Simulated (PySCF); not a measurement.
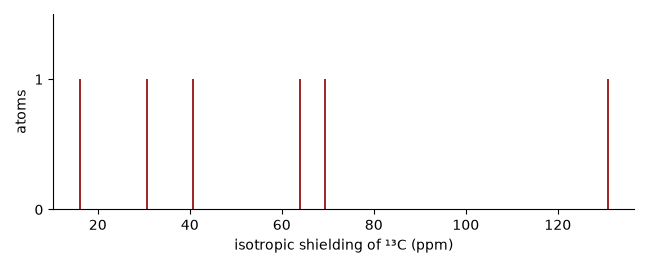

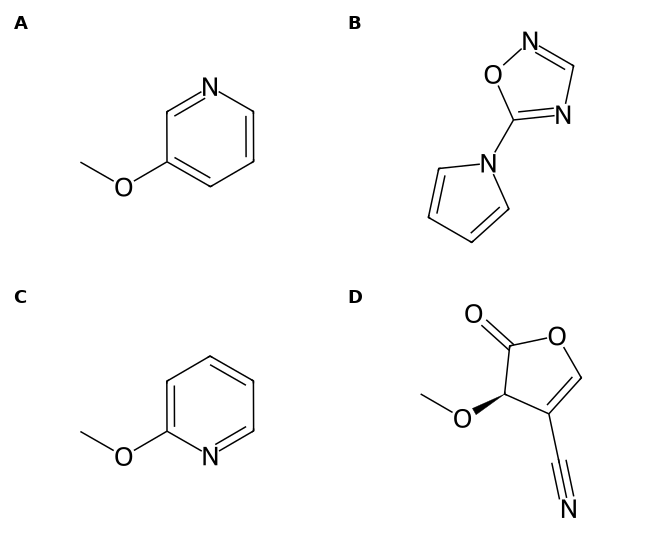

The sticks are computed shieldings of one of the molecules, for one fixed geometry (PBE0-D3(BJ)/def2-SVP) with near-equal lines merged to their mean. Low shielding means a high chemical shift. Method: GIAO PBE0/pcSseg-1 NMR shielding, non-relativistic, gas phase (PySCF 2.14.0).

Match the spectrum to a structure.

C, `COc1ccccn1`. Its 6 C atoms give lines at 16.0, 30.8, 40.8, 64.0, 69.4, 130.9 ppm.

Time and hardware: 4 timed runs behind this (PBE0/pcSseg-1 NMR shielding; inputs of 15 atoms) took 17 to 41 s of wall time each, on one thread (processor not recorded).
